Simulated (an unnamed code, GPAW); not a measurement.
**Geometry or basis: what sets the conductance of BN in line between two Ir chains**

Aim: the conductance of BN in line between two Ir chains after relaxation, and whether geometry, basis or functional moves it most.

Method: unnamed-code plane waves; relaxation of the junction with the lead ends held; PAW set soft_1, in the first sound run; inputs show where later runs differ, in GPAW 26.7.0 and the unnamed code.

## 1. Starting point

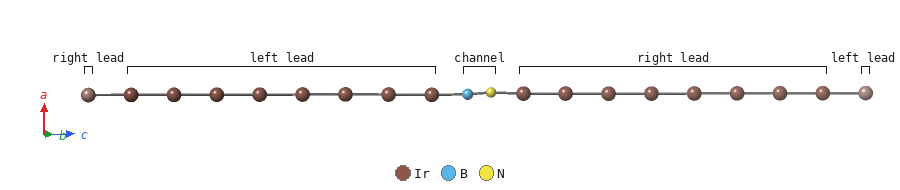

Start, viewed from the side, with the c axis across the page; iridium brown, boron blue, nitrogen yellow. Some periodic images of atoms are drawn too.

The cell holds 18 atoms: 16 Ir, 1 B and 1 N. Cell: a = 9.000 Å, b = 9.000 Å, c = 39.425 Å, α = 90.0°, β = 90.0°, γ = 90.0°. Regions: left lead, 8 atoms (8 Ir); channel, 2 atoms (1 B and 1 N); right lead, 8 atoms (8 Ir). Vacuum lies along a and b. The structure is stacked along c, and the current runs across the ab planes.

## 2. Relaxing the atoms

Transmission follows bond lengths closely, so the atoms between the held lead ends are relaxed first, from a slightly shaken start that lets symmetry break.

The input, input.yaml:

```yaml
crystal:
  lattice:
    - [9.0, 0.0, 0.0]
    - [0.0, 9.0, 0.0]
    - [0.0, 0.0, 39.425]
  atoms:
    - { symbol: Ir, position: [0.5, 0.5, 0.0291693088] }
    - { symbol: Ir, position: [0.5, 0.5, 0.0875079264] }
    - { symbol: Ir, position: [0.5, 0.5, 0.1458465441] }
    - { symbol: Ir, position: [0.5, 0.5, 0.2041851617] }
    - { symbol: Ir, position: [0.5, 0.5, 0.2625237793] }
    - { symbol: Ir, position: [0.5, 0.5, 0.320862397] }
    - { symbol: Ir, position: [0.4985588666, 0.4962330108, 0.3797137682] }
    - { symbol: Ir, position: [0.4963072847, 0.5067130519, 0.4382428246] }
    - { symbol: B, position: [0.4988024569, 0.5019017191, 0.4872275884] }
    - { symbol: "N", position: [0.5094465647, 0.4969224511, 0.5192784328] }
    - { symbol: Ir, position: [0.5017258021, 0.4990681632, 0.5632914634] }
    - { symbol: Ir, position: [0.5016892477, 0.5035874695, 0.6203988086] }
    - { symbol: Ir, position: [0.5, 0.5, 0.679137603] }
    - { symbol: Ir, position: [0.5, 0.5, 0.7374762207] }
    - { symbol: Ir, position: [0.5, 0.5, 0.7958148383] }
    - { symbol: Ir, position: [0.5, 0.5, 0.8541534559] }
    - { symbol: Ir, position: [0.5, 0.5, 0.9124920736] }
    - { symbol: Ir, position: [0.5, 0.5, 0.9708306912] }
kpoints:
  mp_grid: { grid: [1, 1, 2] }
hamiltonian:
  xc: pbe
  pseudopotentials: { kind: paw, paw: { folder: soft_1 } }
scf:
  occupations: { method: fermi_dirac, width: 0.1 }
relax:
  f_tol: 0.03
  max_steps: 80
  constraints: [{ sites: [0, 1, 2, 3, 4, 5, 12, 13, 14, 15, 16, 17] }]
```

The run is started by

```sh
$ dft run input.yaml --threads 4 --pin off --max-ram 8192MiB --backend cpu --events-out ev --progress --plain --runs-dir out
```

Numbers of over 12 decimals in the logs are rounded to 6 here.

The program printed:

```text
Engine: dft, aarch64-unknown-linux-gnu
Pseudopotentials: kind: paw
Pseudopotential: Ir, paw, valence charge 17, recommended cutoff 420 eV (normal), soft_1/Ir.paw
Pseudopotential: B, paw, valence charge 3, recommended cutoff 420 eV (normal), soft_1/B.paw
Pseudopotential: N, paw, valence charge 5, recommended cutoff 420 eV (normal), soft_1/N.paw
Functional definition: PBE
  parameter kappa = 0.804
  parameter beta = 0.066725
  exchange = pbe_x(kappa = kappa, mu = beta*pi^2/3)
  correlation = pbe_c(beta = beta)
Crystal: 18 atoms, lattice volume = 3193.425 Å³
Basis set: ecut = 420 eV, 62359 PW (Γ), exchange–correlation on 128×128×540 points (8 copies of the dense FFT grid, shifted against one another)
Bands: 168, of which v1, the nominal top of the filled ones, is band 140 counted from 1 (139 counted from 0)
Symmetry: 1 space group operations
Space group: P1 (ITA 1), of the structure as read, at distance tolerance 1.5e-4 Å
k-points: 2
Non-local potential: Ir, projectors of the file, l = 0: 3, l = 1: 2, l = 2: 2, l = 3: 1
Non-local potential: B, projectors of the file, l = 0: 2, l = 1: 2, l = 2: 1
Non-local potential: N, projectors of the file, l = 0: 2, l = 1: 2, l = 2: 1
PAW form: soft (Blöchl's): semilocal exchange-correlation on the pseudo side does not see the compensation charge
PAW one-centre angular grid: Ir, 590 points (default); XC on 64 Gauss nodes
PAW one-centre angular grid: B, 110 points (default); XC on 64 Gauss nodes
PAW one-centre angular grid: N, 110 points (default); XC on 64 Gauss nodes
Initial density: superposition of atomic densities (neutral atoms: chi_scale 0, normalization atom)
Initial wavefunctions: pseudopotential atomic-orbital guess
Functional: x = pbe(κ = 0.804, μ = 0.219515), c = pbe(β = 0.066725)
SCF iter   1: F=—  HF=-191472.259490 eV  |F-HF|=—  |Δ(HF+E_count)|=         —  Δρ=2.55e-2  dr2=3.15e1  ethr=3.10e-3  ⟨swp⟩=6.0  Hψ=1263  notcnv=0
preconditioner: auto → LDOS  [metal: Δε(μ)=0.178 eV  Ē_g=3.990 eV  σ=0.100 eV  W_gap=0.37  n_scr=330 (ndim 8)  ℏωp=8.0 eV  f_vac=0.751  D(μ)=48.98/eV (n_scr^D=264)  β→1.0]
SCF iter   2: F=—  HF=-191468.210991 eV  |F-HF|=—  |Δ(HF+E_count)|=    4.05e0  Δρ=1.89e-2  dr2=3.57e1  ethr=3.10e-3  ⟨swp⟩=4.0  Hψ=802  notcnv=0  defer=6
SCF iter   3: F=—  HF=-191466.738348 eV  |F-HF|=—  |Δ(HF+E_count)|=    1.47e0  Δρ=3.80e-3  dr2=1.05e0  ethr=3.10e-3  ⟨swp⟩=3.0  Hψ=598  notcnv=0  defer=6
SCF iter   4: F=—  HF=-191466.694592 eV  |F-HF|=—  |Δ(HF+E_count)|=   4.38e-2  Δρ=1.74e-3  dr2=1.84e-1  ethr=3.76e-4  ⟨swp⟩=2.0  Hψ=588  notcnv=0  defer=6
SCF iter   5: F=—  HF=-191466.674708 eV  |F-HF|=—  |Δ(HF+E_count)|=   1.99e-2  Δρ=8.36e-4  dr2=9.26e-2  ethr=6.55e-5  ⟨swp⟩=2.0  Hψ=593  notcnv=0  defer=6
SCF iter   6: F=—  HF=-191466.670610 eV  |F-HF|=—  |Δ(HF+E_count)|=   4.10e-3  Δρ=3.84e-4  dr2=2.61e-2  ethr=3.31e-5  ⟨swp⟩=1.0  Hψ=330  notcnv=0  defer=6
SCF iter   7: F=—  HF=-191466.670460 eV  |F-HF|=—  |Δ(HF+E_count)|=   1.50e-4  Δρ=1.66e-4  dr2=3.06e-3  ethr=9.31e-6  ⟨swp⟩=1.0  Hψ=330  notcnv=0  defer=6
SCF iter   8: F=—  HF=-191466.671261 eV  |F-HF|=—  |Δ(HF+E_count)|=   8.01e-4  Δρ=7.60e-5  dr2=4.05e-4  ethr=1.09e-6  ⟨swp⟩=2.0  Hψ=511  notcnv=0  defer=6
SCF iter   9: F=—  HF=-191466.671270 eV  |F-HF|=—  |Δ(HF+E_count)|=   9.88e-6  Δρ=4.80e-5  dr2=1.57e-4  ethr=1.44e-7  ⟨swp⟩=2.0  Hψ=420  notcnv=0  defer=6
SCF iter  10: F=—  HF=-191466.671267 eV  |F-HF|=—  |Δ(HF+E_count)|=   3.10e-6  Δρ=2.29e-5  dr2=3.81e-5  ethr=5.61e-8  ⟨swp⟩=1.0  Hψ=330  notcnv=0  defer=6
SCF iter  11: F=-191466.671262 eV  HF=-191466.671267 eV  |F-HF|=5.15e-6  |Δ(HF+E_count)|=   4.27e-7  Δρ=1.05e-5  dr2=7.53e-6  ethr=8.04e-9  ⟨swp⟩=4.0  Hψ=991  notcnv=0
SCF 1 converged in 11 iterations: F = -191466.671262 eV  dr2 = 7.53e-6
  greatest PAW one-centre occupation: 1.000 electrons in one spin orbital (limit 2), on the Ir atom at site 11 (counted from 0), in its partial waves of l = 0
relax step   1: F+E_penalty+E_count = -191466.67126178 eV  Δ(F+E_penalty+E_count) = +0.000e0 eV  max|allowed force component| = 3.234e0 eV/Å  Δτ_max = 0.0000 Å  (11 SCF iters, dr2 threshold 2.25e-5 eV, accepted)
Initial density: handed on by an earlier stage of this run
Initial wavefunctions: those handed on with the density
iter 1 solved again at ethr=1.88e-4 eV; its pass at ethr=3.10e-3 eV (dr2=5.25e-1 eV) is discarded
SCF iter   1: F=—  HF=-191467.076423 eV  |F-HF|=—  |Δ(HF+E_count)|=         —  Δρ=4.13e-3  dr2=5.37e-1  ethr=1.88e-4  ⟨swp⟩=1.0  Hψ=1171  notcnv=0  defer=4
preconditioner: auto → LDOS  [metal: Δε(μ)=0.003 eV  Ē_g=3.834 eV  σ=0.100 eV  W_gap=0.01  n_scr=330 (ndim 8)  ℏωp=8.1 eV  f_vac=0.768  D(μ)=55.22/eV (n_scr^D=322)  β→1.0]
SCF iter   2: F=—  HF=-191467.029882 eV  |F-HF|=—  |Δ(HF+E_count)|=   4.65e-2  Δρ=1.65e-3  dr2=1.12e-1  ethr=1.88e-4  ⟨swp⟩=2.0  Hψ=604  notcnv=0  defer=4
SCF iter   3: F=—  HF=-191467.017244 eV  |F-HF|=—  |Δ(HF+E_count)|=   1.26e-2  Δρ=8.79e-4  dr2=4.68e-2  ethr=3.99e-5  ⟨swp⟩=2.0  Hψ=645  notcnv=0  defer=4
SCF iter   4: F=—  HF=-191467.011083 eV  |F-HF|=—  |Δ(HF+E_count)|=   6.16e-3  Δρ=2.93e-4  dr2=5.68e-3  ethr=1.67e-5  ⟨swp⟩=2.0  Hψ=402  notcnv=0  defer=4
SCF iter   5: F=—  HF=-191467.010885 eV  |F-HF|=—  |Δ(HF+E_count)|=   1.98e-4  Δρ=1.22e-4  dr2=1.00e-3  ethr=2.03e-6  ⟨swp⟩=1.5  Hψ=333  notcnv=0  defer=4
SCF iter   6: F=—  HF=-191467.010895 eV  |F-HF|=—  |Δ(HF+E_count)|=   9.90e-6  Δρ=5.46e-5  dr2=2.16e-4  ethr=3.58e-7  ⟨swp⟩=2.0  Hψ=505  notcnv=0  defer=4
SCF iter   7: F=-191467.010869 eV  HF=-191467.010898 eV  |F-HF|=2.98e-5  |Δ(HF+E_count)|=   3.73e-6  Δρ=2.34e-5  dr2=3.71e-5  ethr=3.57e-8  ⟨swp⟩=3.0  Hψ=1006  notcnv=0
SCF 2 converged in 7 iterations: F = -191467.010869 eV  dr2 = 3.71e-5
relax step   2: F+E_penalty+E_count = -191467.01086860 eV  Δ(F+E_penalty+E_count) = -3.396e-1 eV  max|allowed force component| = 1.129e0 eV/Å  Δτ_max = 0.1577 Å  (7 SCF iters, dr2 threshold 1.00e-4 eV, accepted)
SCF iter   1: F=—  HF=-191467.382960 eV  |F-HF|=—  |Δ(HF+E_count)|=         —  Δρ=3.77e-3  dr2=5.13e-1  ethr=2.91e-3  ⟨swp⟩=4.5  Hψ=714  notcnv=0  defer=4
preconditioner: auto → LDOS  [metal: Δε(μ)=0.015 eV  Ē_g=3.831 eV  σ=0.100 eV  W_gap=0.04  n_scr=330 (ndim 8)  ℏωp=8.1 eV  f_vac=0.768  D(μ)=52.02/eV (n_scr^D=288)  β→1.0]
SCF iter   2: F=—  HF=-191467.358327 eV  |F-HF|=—  |Δ(HF+E_count)|=   2.46e-2  Δρ=1.86e-3  dr2=1.85e-1  ethr=1.83e-4  ⟨swp⟩=2.0  Hψ=686  notcnv=0  defer=4
SCF iter   3: F=—  HF=-191467.344082 eV  |F-HF|=—  |Δ(HF+E_count)|=   1.42e-2  Δρ=9.23e-4  dr2=2.89e-2  ethr=6.61e-5  ⟨swp⟩=2.0  Hψ=477  notcnv=0  defer=4
[...]
[... from here on, the SCF cycles and remarks between the steps are left out ...]
relax step   4: F+E_penalty+E_count = -191467.83989315 eV  Δ(F+E_penalty+E_count) = -5.000e-1 eV  max|allowed force component| = 1.326e0 eV/Å  Δτ_max = 0.1901 Å  (7 SCF iters, dr2 threshold 1.00e-4 eV, accepted)
relax step   5: F+E_penalty+E_count = -191468.19216763 eV  Δ(F+E_penalty+E_count) = -3.523e-1 eV  max|allowed force component| = 6.159e-1 eV/Å  Δτ_max = 0.1950 Å  (7 SCF iters, dr2 threshold 1.00e-4 eV, accepted)
relax step   6: F+E_penalty+E_count = -191468.24951890 eV  Δ(F+E_penalty+E_count) = -5.735e-2 eV  max|allowed force component| = 3.959e-1 eV/Å  Δτ_max = 0.1946 Å  (8 SCF iters, dr2 threshold 8.19e-5 eV, accepted)
relax step   7: F+E_penalty+E_count = -191468.27025435 eV  Δ(F+E_penalty+E_count) = -2.074e-2 eV  max|allowed force component| = 5.578e-1 eV/Å  Δτ_max = 0.2000 Å  (8 SCF iters, dr2 threshold 3.38e-5 eV, accepted)
relax step   8: F+E_penalty+E_count = -191468.25565446 eV  Δ(F+E_penalty+E_count) = +1.460e-2 eV  max|allowed force component| = 2.232e-1 eV/Å  Δτ_max = 0.2000 Å  (7 SCF iters, dr2 threshold 1.00e-4 eV, rejected (line search))
relax step   9: F+E_penalty+E_count = -191468.25416822 eV  Δ(F+E_penalty+E_count) = +1.609e-2 eV  max|allowed force component| = 1.360e0 eV/Å  Δτ_max = 0.0836 Å  (10 SCF iters, rejected (line search))
relax step  10: F+E_penalty+E_count = -191468.27759817 eV  Δ(F+E_penalty+E_count) = -7.344e-3 eV  max|allowed force component| = 5.045e-2 eV/Å  Δτ_max = 0.0406 Å  (9 SCF iters, accepted)
relax step  11: F+E_penalty+E_count = -191468.27793292 eV  Δ(F+E_penalty+E_count) = -3.348e-4 eV  max|allowed force component| = 6.554e-2 eV/Å  Δτ_max = 0.0133 Å  (8 SCF iters, accepted)
relax step  12: F+E_penalty+E_count = -191468.27826993 eV  Δ(F+E_penalty+E_count) = -3.370e-4 eV  max|allowed force component| = 5.099e-2 eV/Å  Δτ_max = 0.0185 Å  (8 SCF iters, accepted)
relax step  13: F+E_penalty+E_count = -191468.27913926 eV  Δ(F+E_penalty+E_count) = -8.693e-4 eV  max|allowed force component| = 3.564e-2 eV/Å  Δτ_max = 0.0691 Å  (7 SCF iters, dr2 threshold 1.57e-6 eV, accepted)
relax step  14: F+E_penalty+E_count = -191468.27843195 eV  Δ(F+E_penalty+E_count) = +7.073e-4 eV  max|allowed force component| = 1.230e-1 eV/Å  Δτ_max = 0.1195 Å  (9 SCF iters, rejected (line search))
relax step  15: F+E_penalty+E_count = -191468.27962218 eV  Δ(F+E_penalty+E_count) = -4.829e-4 eV  max|allowed force component| = 1.993e-2 eV/Å  Δτ_max = 0.0546 Å  (9 SCF iters, accepted)
relax step  16: F+E_penalty+E_count = -191468.27953843 eV  Δ(F+E_penalty+E_count) = +8.374e-5 eV  max|allowed force component| = 6.102e-2 eV/Å  Δτ_max = 0.0870 Å  (9 SCF iters, rejected (line search))
relax step  17: F+E_penalty+E_count = -191468.27986397 eV  Δ(F+E_penalty+E_count) = -2.418e-4 eV  max|allowed force component| = 1.670e-2 eV/Å  Δτ_max = 0.0424 Å  (7 SCF iters, accepted)
SCF iter   1: F=—  HF=-191468.281108 eV  |F-HF|=—  |Δ(HF+E_count)|=         —  Δρ=8.66e-4  dr2=1.22e-2  ethr=4.61e-5  ⟨swp⟩=3.0  Hψ=621  notcnv=0  defer=4
preconditioner: auto → LDOS  [metal: Δε(μ)=0.058 eV  Ē_g=3.728 eV  σ=0.100 eV  W_gap=0.14  n_scr=330 (ndim 8)  ℏωp=8.1 eV  f_vac=0.765  D(μ)=51.59/eV (n_scr^D=288)  β→1.0]
SCF iter   2: F=—  HF=-191468.280416 eV  |F-HF|=—  |Δ(HF+E_count)|=   6.92e-4  Δρ=4.95e-4  dr2=7.07e-3  ethr=4.36e-6  ⟨swp⟩=2.0  Hψ=664  notcnv=0  defer=4
SCF iter   3: F=—  HF=-191468.279200 eV  |F-HF|=—  |Δ(HF+E_count)|=   1.22e-3  Δρ=1.70e-4  dr2=8.07e-4  ethr=2.53e-6  ⟨swp⟩=2.0  Hψ=496  notcnv=0  defer=4
SCF iter   4: F=—  HF=-191468.279109 eV  |F-HF|=—  |Δ(HF+E_count)|=   9.17e-5  Δρ=3.30e-5  dr2=4.52e-5  ethr=2.88e-7  ⟨swp⟩=2.0  Hψ=482  notcnv=0  defer=4
SCF iter   5: F=—  HF=-191468.279930 eV  |F-HF|=—  |Δ(HF+E_count)|=   8.22e-4  Δρ=1.44e-5  dr2=9.85e-6  ethr=1.62e-8  ⟨swp⟩=2.0  Hψ=533  notcnv=0  defer=4
SCF iter   6: F=—  HF=-191468.279933 eV  |F-HF|=—  |Δ(HF+E_count)|=   2.60e-6  Δρ=6.10e-6  dr2=1.79e-6  ethr=3.52e-9  ⟨swp⟩=2.0  Hψ=400  notcnv=0  defer=4
SCF iter   7: F=—  HF=-191468.279933 eV  |F-HF|=—  |Δ(HF+E_count)|=   2.27e-7  Δρ=2.69e-6  dr2=4.03e-7  ethr=6.40e-10  ⟨swp⟩=2.0  Hψ=444  notcnv=0  defer=4
SCF iter   8: F=-191468.279933 eV  HF=-191468.279933 eV  |F-HF|=1.36e-8  |Δ(HF+E_count)|=   1.91e-8  Δρ=9.05e-7  dr2=4.09e-8  ethr=3.57e-11  ⟨swp⟩=4.0  Hψ=1085  notcnv=0
SCF 18 converged in 8 iterations: F = -191468.279933 eV  dr2 = 4.09e-8
relax step  18: F+E_penalty+E_count = -191468.27993301 eV  Δ(F+E_penalty+E_count) = -6.904e-5 eV  max|allowed force component| = 2.133e-2 eV/Å  Δτ_max = 0.0490 Å  (8 SCF iters, accepted)
SCF converged after 8 iterations
Free energy (F): -191468.279933 eV
Harris-Foulkes:  -191468.279933 eV  (|F-HF|=1.36e-8)
Internal energy: -191466.650727 eV  (E = F + TS)
E sigma→0 (E₀):  -191467.465330 eV
Entropy (-TS):   -1.629206 eV (-90.511 meV/atom)
Fermi energy:    -3.502596 eV
--- Per-component energies (eV) ---
  E_band       = -8874.333233
  E_kinetic    = 8764.540957
  E_local      = -86762.811932  (includes V_loc(G=0)·N_el)
  E_nonlocal   = 3126.756818
  E_hartree    = 37324.906799
  E_xc         = -3701.278766
  E_vxc        = -4114.873803  (∫ρ·V_xc dr)
  E_paw        = -148463.518353  (= ΣΔE_a)
  E_vpaw       = -4537.767191  (= ΣTr[D̂ρ^β])
  E_aug_tail   = 0.006675  (compensation charges beyond the density's cutoff)
  E_ewald      = -1755.252925
  E_smearing   = -1.629206  (= −TS)
  E_closure    = 0.000000  (closes the sum)
  Σ components = -191468.279933   (vs F -191468.279933, Δ=0.00e0)
--- Forces (eV/Å), atoms counted from 1 ---
  atom   1  Ir    -0.00508657    -0.06178081    -0.02847188
  atom   2  Ir     0.00225422    -0.00438823     0.13062769
  atom   3  Ir    -0.00506654    -0.02343431    -0.11464976
  atom   4  Ir     0.00592205     0.03566621    -0.05965338
  atom   5  Ir    -0.00605860    -0.27314664     0.43031722
  atom   6  Ir     0.01174828     0.35273993     1.29018913
  atom   7  Ir    -0.00342109     0.01856443     0.01203146
  atom   8  Ir    -0.00341636    -0.02133141    -0.02015668
  atom   9  B      0.01006609     0.00761465     0.00657676
  atom  10  N     -0.00459673    -0.00286440     0.00372538
  atom  11  Ir     0.00196354     0.01482185     0.00516928
  atom  12  Ir    -0.00335313    -0.02028898    -0.00527774
  atom  13  Ir    -0.03522321    -0.33860683    -1.05523139
  atom  14  Ir     0.02646162     0.22848077    -0.34850879
  atom  15  Ir     0.00480430     0.01522985    -0.42799372
  atom  16  Ir    -0.00187350     0.00572225     0.18137027
  atom  17  Ir     0.00172663     0.01779427     0.12802870
  atom  18  Ir     0.00316071     0.04932703    -0.12808255
  max |Σ_I F_I| component: 1.20e-4 eV/Å
--- Relaxed structure (18 steps of the walk, 14 accepted, 0 SCFs on fresh bases) ---
  F+E_penalty+E_count = -191468.27993301 eV   max|allowed force component| = 2.133e-2 eV/Å
  atoms:
    - { symbol: Ir, position: [0.5, 0.5, 0.029169] }
    - { symbol: Ir, position: [0.5, 0.5, 0.0875079264] }
    - { symbol: Ir, position: [0.5, 0.5, 0.1458465441] }
    - { symbol: Ir, position: [0.5, 0.5, 0.2041851617] }
    - { symbol: Ir, position: [0.5, 0.5, 0.2625237793] }
    - { symbol: Ir, position: [0.5, 0.5, 0.320862397] }
    - { symbol: Ir, position: [0.499573, 0.438166, 0.379477] }
    - { symbol: Ir, position: [0.502730, 0.561261, 0.433339] }
    - { symbol: B, position: [0.501378, 0.507814, 0.483630] }
    - { symbol: N, position: [0.501110, 0.498216, 0.518171] }
    - { symbol: Ir, position: [0.498865, 0.480704, 0.565454] }
    - { symbol: Ir, position: [0.509722, 0.581558, 0.619454] }
    - { symbol: Ir, position: [0.5, 0.5, 0.679137603] }
    - { symbol: Ir, position: [0.5, 0.5, 0.7374762207] }
    - { symbol: Ir, position: [0.5, 0.5, 0.7958148383] }
    - { symbol: Ir, position: [0.5, 0.5, 0.854153] }
    - { symbol: Ir, position: [0.5, 0.5, 0.9124920736] }
    - { symbol: Ir, position: [0.5, 0.5, 0.9708306912] }
```

Wall time 5 min (4 threads of Arm Neoverse V1, shared host); peak memory 4.6 GiB; 20 min of CPU time.

Relaxation path:

```
step  energy less that of the first step (eV)  largest force component (eV/Å)
   1                                   0.0000                          3.2342
   2                                  -0.3396                          1.1285
   3                                  -0.6686                          1.2859
   4                                  -1.1686                          1.3259
   5                                  -1.5209                          0.6159
   6                                  -1.5783                          0.3959
   7                                  -1.5990                          0.5578
   8                                  -1.5844                          0.2232
   9                                  -1.5829                          1.3598
  10                                  -1.6063                          0.0505
  11                                  -1.6067                          0.0655
  12                                  -1.6070                          0.0510
  13                                  -1.6079                          0.0356
  14                                  -1.6072                          0.1230
  15                                  -1.6084                          0.0199
  16                                  -1.6083                          0.0610
  17                                  -1.6086                          0.0167
  18                                  -1.6087                          0.0213
```

Relaxation steps 8, 9, 14, 16 were tried and not accepted.

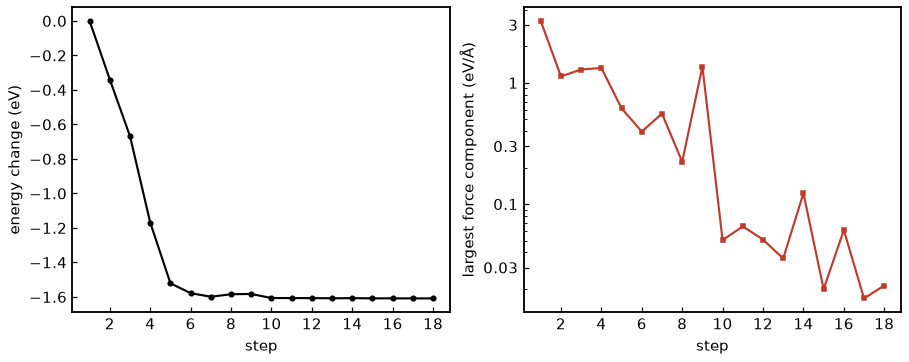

Energy and largest force along the relaxation.

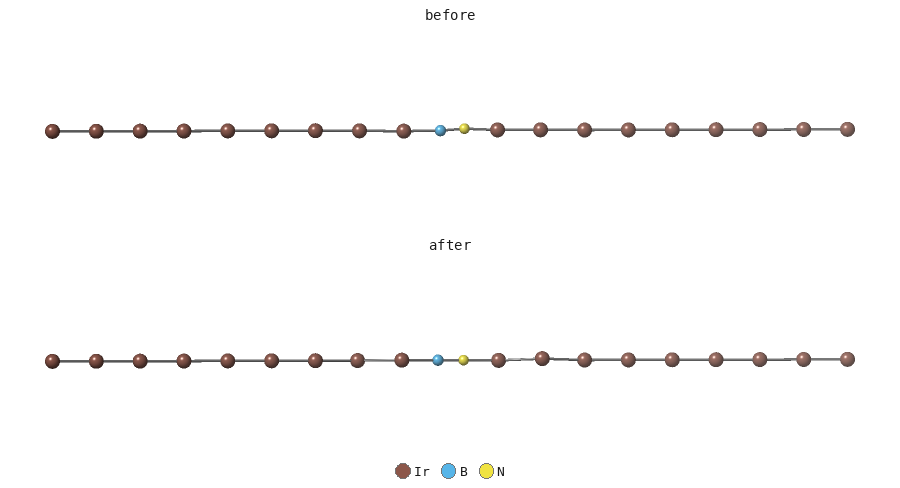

Before and after, at one scale.

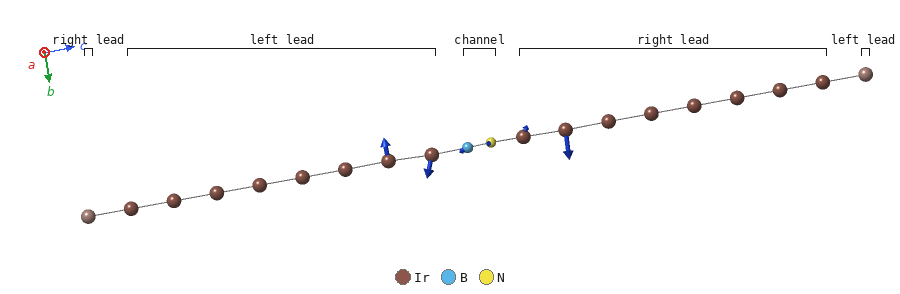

Displacements in the relaxation, exaggerated; the longest in the cell stands for 0.71 Å. Some periodic images of atoms are drawn too.

The atoms that moved most (Å):

```
atom      dx      dy      dz  length
Ir12   0.072   0.702  -0.037   0.706
 Ir8   0.058   0.491  -0.193   0.531
 Ir7   0.009  -0.523  -0.009   0.523
Ir11  -0.026  -0.165   0.085   0.188
  B9   0.023   0.053  -0.142   0.153
 N10  -0.075   0.012  -0.044   0.088
```

Numbers from this step:

- free energy: -191468.2799 eV
- smearing term TS: 1.629 eV
- symmetry operations: 1

The relaxation lowered the energy of the cell by 1.61 eV.

(Part 1 of 4 ends here.)

[Logs are printed without paths, hosts, clocks, repeated set-up lines and the standing remarks that a program may print on its own settings, such as how far it seeks lower states.]

[Hosts, paths, dates, database ids (printed as entryN), source tags and the programs' standing remarks are cut or masked in the printed files.]
